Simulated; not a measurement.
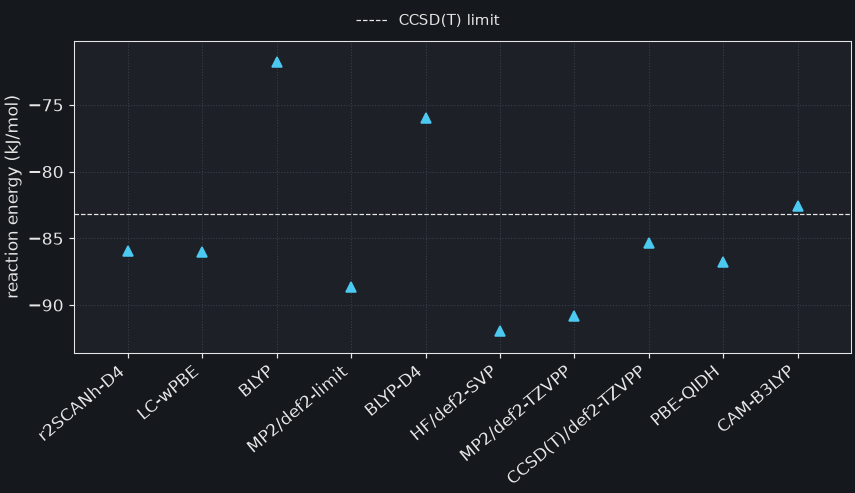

Electronic reaction energy of AlSnH₅O ([OH][SnH2][AlH2]) + AlH₃S ([AlH2][SH]) → Al₂H₄S ([AlH2][S][AlH2]) + SnH₄O ([OH][SnH3]) (SMILES in brackets) at several levels (functionals in def2-TZVPP unless a basis is named), isolated molecules at PBE0-D4 triple-zeta geometries, minima by their frequencies, no zero-point or thermal terms. The line is frozen-core CCSD(T) at the basis limit (MP2 extrapolated from triple and quadruple zeta, plus CCSD(T) less MP2 in a smaller set). PBE-QIDH holds a correlation term that converges slowly with the basis, so part of the distance to the limit is basis error. No dispersion term is added to LC-wPBE, BLYP, PBE-QIDH and CAM-B3LYP. The distance of HF/def2-SVP, MP2/def2-TZVPP and CCSD(T)/def2-TZVPP to the limit includes basis error. Core potentials past Kr.

> What range do the values span, the line included?

From −91.9 kJ/mol (HF/def2-SVP) to −71.8 kJ/mol (BLYP).

> Give the values.

| level | kJ/mol | less CCSD(T) limit |
| --- | --- | --- |
| r2SCANh-D4 | −86.0 | −2.8 |
| LC-wPBE | −86.0 | −2.9 |
| BLYP | −71.8 | 11.4 |
| MP2/def2-limit | −88.6 | −5.5 |
| BLYP-D4 | −76.0 | 7.2 |
| HF/def2-SVP | −91.9 | −8.8 |
| MP2/def2-TZVPP | −90.8 | −7.6 |
| CCSD(T)/def2-TZVPP | −85.3 | −2.2 |
| PBE-QIDH | −86.8 | −3.6 |
| CAM-B3LYP | −82.6 | 0.6 |
| CCSD(T) limit | −83.2 | 0.0 |

Note: outer-core shells are correlated without core-valence functions, which makes the correlated values less sure; spin-orbit coupling is left out, and with Sn it can shift these values.
